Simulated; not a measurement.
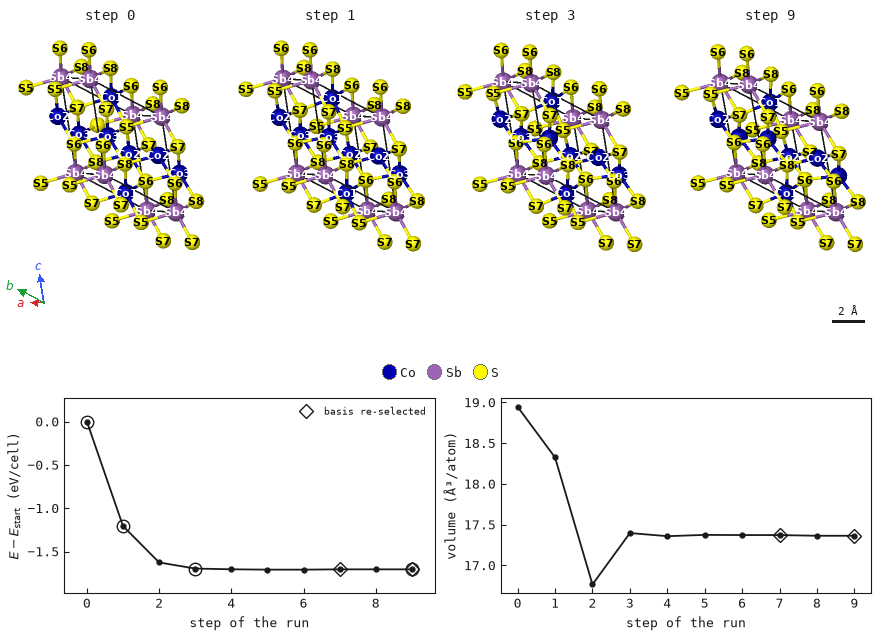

Frames of a relaxation of a crystal of Co3SbS4 (a generated structure, set up in I-42m), marked on the history of the run. A ball-and-stick model of the cell of the calculation, seen from a free direction.

All numbers below come from DFT, PAW plane waves, r2SCAN. (plane-wave cutoff 500 eV; k-point mesh 4 × 4 × 4; occupations cold; smearing width 0.1363 eV; no spin polarisation; cell and atoms relaxed; at most 40 steps)

> What happens along the run?

The largest moves relative to the cell, 0.29 Å, are those of S5, S6, S7 and S8. S5 goes along [2 2 −1]. Co and Sb stay in place. The volume changes by −8.4 %, with a = b 5.334 → 5.282 Å (−1.0 %), c 6.527 → 6.224 Å (−4.6 %), α 65.9° → 64.9°, β 65.9° → 64.9°. Near-neighbour distances that change, for instance: Sb4–S5 2.383 → 2.605 Å, Co1–S5 2.322 → 2.139 Å, Co2–S5 2.267 → 2.157 Å. Among the angles between lasting bonds that change: S5–Co1–S7 105.5° → 94.6°, S5–Co2–S7 112.6° → 122.5°, Co2–S8–Sb4 108.3° → 98.9°. The space group stays I-42m (No. 121). After 7 accepted moves (9 points after the start) the energy has fallen by 1.705 eV per cell of the calculation. Largest force component: 1.5 eV/Å at the start, 0.00045 eV/Å at the end. The pressure goes from −5.65 to 0.00 GPa. The SCF was repeated twice at an unchanged geometry on a basis and grid sized afresh for the cell, which shifted the energy by 3.5 meV per cell of the calculation at most. The run took about 2.4 core-minutes on a shared host. Energy changes below include the shifts from bases selected anew. From step 0 to 1: S atoms move most (0.14 Å), volume −3.3 %, energy −1.206 eV per cell of the calculation. From step 1 to 3: S atoms move most (0.13 Å), volume −5.1 %, energy −0.490 eV per cell of the calculation. From step 3 to 9: S atoms move most (0.02 Å), volume −0.2 %, energy −9.2 meV per cell of the calculation.
